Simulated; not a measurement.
Correcting a cheap level on S-containing molecules

The atomisation enthalpy at 298 K in kJ/mol of 8 S-containing molecules: x at B3LYP-D4/def2-TZVPP, y from tabulated heats of molecules and atoms (CRC Handbook of Chemistry and Physics). Shapes, held fixed at every level: PBE0-D4/def2-TZVP. Flexible molecules stand in one conformer, not always the lowest. Computed values hold a harmonic thermal term (PBE0-D4/def2-TZVP) and the atoms' spin-orbit lowering. Programs: an electronic-structure code.

```
                    molecule  x (kJ/mol)  y (kJ/mol)
      C2H5NS (thioacetamide)        3274        3262
 C2H6OS (dimethyl sulfoxide)        3408        3419
            C3H6S (thietane)        3662        3675
     C3H6S2 (1,3-dithiolane)        3964        4003
    C3H6S3 (1,3,5-trithiane)        4196           ?
C4H6S (2,3-dihydrothiophene)        4360        4362
      C4H10S (1-butanethiol)        5409        5412
  C5H10S (cyclopentanethiol)        6073        6089
```

Q: Fit y = c + s·x to the known rows and predict y for C3H6S3.

A: 
1. Means of the 7 rows: x = 4307.14, y = 4317.4.
2. Σ(Δx)² = 6744933, Σ(Δx·Δy) = 6757336, so the slope is 6757336/6744933 = 1.0018.
3. Intercept: 4317.4 − (1.0018) × 4307.14 = 2.5. The largest residual of the fit is 29.
4. C3H6S3: 2.5 + 1.0018 × 4196 = 4206 kJ/mol.

The tabulated heats give 4210 kJ/mol, so the prediction is off by -4 kJ/mol, within the largest residual. Uncorrected, B3LYP-D4/def2-TZVPP misses C3H6S3 by -14 kJ/mol, and the other rows by 14 on average. The line removes about 70 % of this miss, partly by chance. Left out in turn, the other rows are missed by 15 kJ/mol on average, worse than no correction.

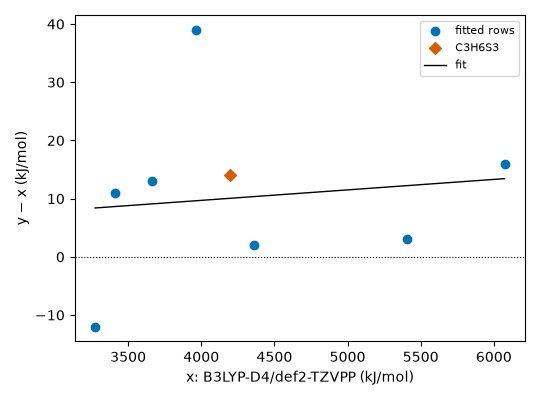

The correction y − x against x, with the fitted line and the withheld molecule.

Wall time of the runs with 9 to 16 atoms in the input: B3LYP-D4/def2-TZVPP single point (8 runs), 2.8 to 8 s each on 2 to 4 threads, plus one NVIDIA H100 GPU for 2 of the runs; PBE0-D4/def2-TZVP vibrational analysis (8 runs), 48 s to 4.7 min each on 2 to 4 threads, plus one NVIDIA H100 GPU for 2 of the runs. They ran on 2 to 4 threads of various AMD EPYC and Arm Neoverse processors (where recorded), plus one NVIDIA H100 GPU for 4 of the runs. The times give a sense of scale, and aren't a controlled comparison. Some hosts and some GPUs were shared, and the program was a development build.
